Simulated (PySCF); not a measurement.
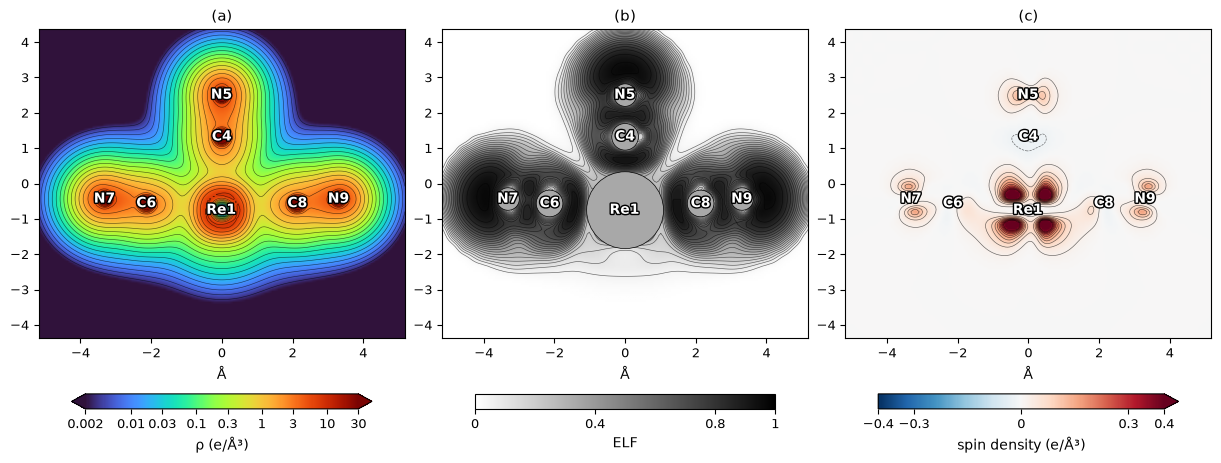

Figure 1: C$_{3}$N$_{3}$O$_{2}$Re (charge −1, doublet). (a) electron density; (b) ELF; (c) spin density on the plane of atoms C4, Re1 and C6. Grey discs cover the atomic cores in the ELF map.

Core potentials replace the inner electrons of Re.

Theory: UKS BP86, Re def2-SVP with ECP60, O def2-SVP, C def2-SVP, N def2-SVP; non-relativistic Hamiltonian with scalar-relativistic core potentials where named; density fitting (PySCF).

```tsv
atom	x (Å)	y (Å)	z (Å)
Re	-0.5541	0.0000	0.0000
O	-1.3582	0.0000	1.5374
O	-1.3578	0.0000	-1.5376
C	1.5216	-0.0001	-0.0001
N	2.7019	-0.0001	-0.0003
C	-0.3639	2.1368	0.0001
N	-0.2387	3.3104	0.0002
C	-0.3640	-2.1368	0.0001
N	-0.2385	-3.3103	0.0002
```

Describe what can be read from this map.

Answer.
- The section cuts through Re, C and N sites.
- C–N (1.18 Å): ρ at the midpoint is about 3.4 e/Å³; the ELF peaks at about 0.85 between the atoms: a short, multiple covalent bond.
- C–Re (2.08 Å): ρ at the midpoint is about 0.89 e/Å³; the ELF peaks at about 0.90 in the valence shell of C, 0.6 Å from its nucleus, and is about 0.40 at the midpoint.
- C–Re (2.15 Å): the density is about 0.76 e/Å³ at the midpoint; the ELF peaks at about 0.95 in the valence shell of C, 0.7 Å from its nucleus, and is about 0.35 at the midpoint.
- The ELF also peaks beside N7, N9 and N5, away from the bonds: non-bonding electrons, paired or unpaired.
- The unpaired spin (1 electron) lies mostly on Re1 (about 0.5), O2 (about 0.1) and O3 (about 0.1), in electrons by Hirshfeld's partition.

Cost: the PySCF run behind this (9 atoms in its input) took 32 s (wall time) on 4 threads of Arm Neoverse V1. The host was shared with other jobs.
